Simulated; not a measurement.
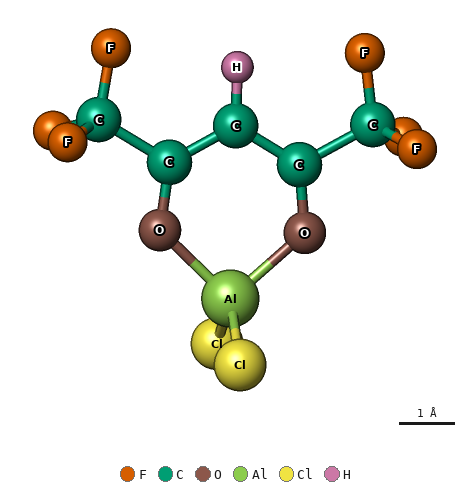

*The input geometry (ball-and-stick view, seen at a tilt). Sticks mark near contacts.*

Bond lengths as drawn: Al–Cl 2.08 Å, Al–O 1.82 Å, C–C 1.39 to 1.53 Å, C–F 1.33 Å, C–H 1.08 Å and C–O 1.26 Å.

**C$_{5}$HAlCl$_{2}$F$_{6}$O$_{2}$: single-point calculation**

C$_{5}$HAlCl$_{2}$F$_{6}$O$_{2}$, SMILES FC(F)(F)C1=CC(C(F)(F)F)=[O+][Al-]([Cl])([Cl])[O]1, set up with RKS M06-2X/aug-cc-pVDZ.

The geometry comes from this level: PBE0-D4/def2-TZVP.

The input:
```yaml
crystal:
  periodic: [false, false, false]
  atoms:
    - {symbol: F, position_ang: [-0.076146, 3.153762, 0.636177]}
    - {symbol: C, position_ang: [-1.146202, 2.377158, 0.490648]}
    - {symbol: F, position_ang: [-1.881981, 2.856017, -0.504788]}
    - {symbol: F, position_ang: [-1.857299, 2.425870, 1.610628]}
    - {symbol: C, position_ang: [-0.755054, 0.923495, 0.191437]}
    - {symbol: C, position_ang: [0.583558, 0.565313, 0.115767]}
    - {symbol: C, position_ang: [0.930926, -0.751196, -0.152574]}
    - {symbol: C, position_ang: [2.409495, -1.154461, -0.235899]}
    - {symbol: F, position_ang: [2.671775, -2.079994, 0.678737]}
    - {symbol: F, position_ang: [2.668730, -1.654645, -1.437715]}
    - {symbol: F, position_ang: [3.214395, -0.116015, -0.028353]}
    - {symbol: O, position_ang: [0.134653, -1.710166, -0.346525]}
    - {symbol: Al, position_ang: [-1.685986, -1.628124, -0.329542]}
    - {symbol: Cl, position_ang: [-2.418462, -2.700006, 1.301495]}
    - {symbol: Cl, position_ang: [-2.417721, -1.970495, -2.251370]}
    - {symbol: O, position_ang: [-1.744349, 0.156325, 0.036590]}
    - {symbol: H, position_ang: [1.350667, 1.306761, 0.265288]}
basis:
  gaussian: {orbitals: aug-cc-pVDZ, final_grid: {core_spheres: 8, valence_spheres: 7, degree: 23}}
hamiltonian: {xc: {name: M06-2X}}
accuracy: high
scf: {lower_state_search: off}
output: {forces: true}
```

Hardware: 11 CPU threads, shared host.

Command:
```bash
dft run in.yaml --threads 11 --pin off --events-out ev --progress --plain --max-ram 166912MiB --backend cuda --devices 0, --max-vram 75GiB
```

The program's output:
```
Error: YAML parse error: error: line 23 column 19: hamiltonian.xc: no functional is named "M06-2X"; the names, which are not case-sensitive, are SVWN5, SPW92, PBE, PBE0, PBEsol, revPBE, revPBE0, RPBE, rPW86-PBE, HSE06, wPBEh, LC-wPBE, HISS, HF, BLYP, B3LYP, B3LYP5, BHLYP, CAM-B3LYP, r2SCAN, r2SCANh, r2SCAN0, r2SCAN50, B97, wB97, wB97X, wB97X-V, B97M-V, wB97M-V, B2PLYP, B2GP-PLYP, PBE0-DH, PBE-QIDH
  --> <input>:23:19
   |
21 | basis:
22 |   gaussian: {orbitals: aug-cc-pVDZ, final_grid: {core_spheres: 8, valence_spheres: …
23 | hamiltonian: {xc: {name: M06-2X}}
   |                   ^ hamiltonian.xc: no functional is named "M06-2X"; the names, which are not case-sensitive, are SVWN5, SPW92, PBE, PBE0, PBEsol, revPBE, revPBE0, RPBE, rPW86-PBE, HSE06, wPBEh, LC-wPBE, HISS, HF, BLYP, B3LYP, B3LYP5, BHLYP, CAM-B3LYP, r2SCAN, r2SCANh, r2SCAN0, r2SCAN50, B97, wB97, wB97X, wB97X-V, B97M-V, wB97M-V, B2PLYP, B2GP-PLYP, PBE0-DH, PBE-QIDH
24 | accuracy: high
25 | scf: {lower_state_search: off}
   |
```

Outcome:

- outcome: refused by the program

Diagnosis:

The input was spoiled on purpose: method. The program refused the input: “YAML parse error: error: line 23 column 19: hamiltonian.xc: no functional is named "M06-2X" …”

The run behind this (17 atoms in its input) lasted 0.05 s of wall time on one NVIDIA H100 GPU, with 11 threads of AMD EPYC 7R13. The machine was shared, and the program was a development build.
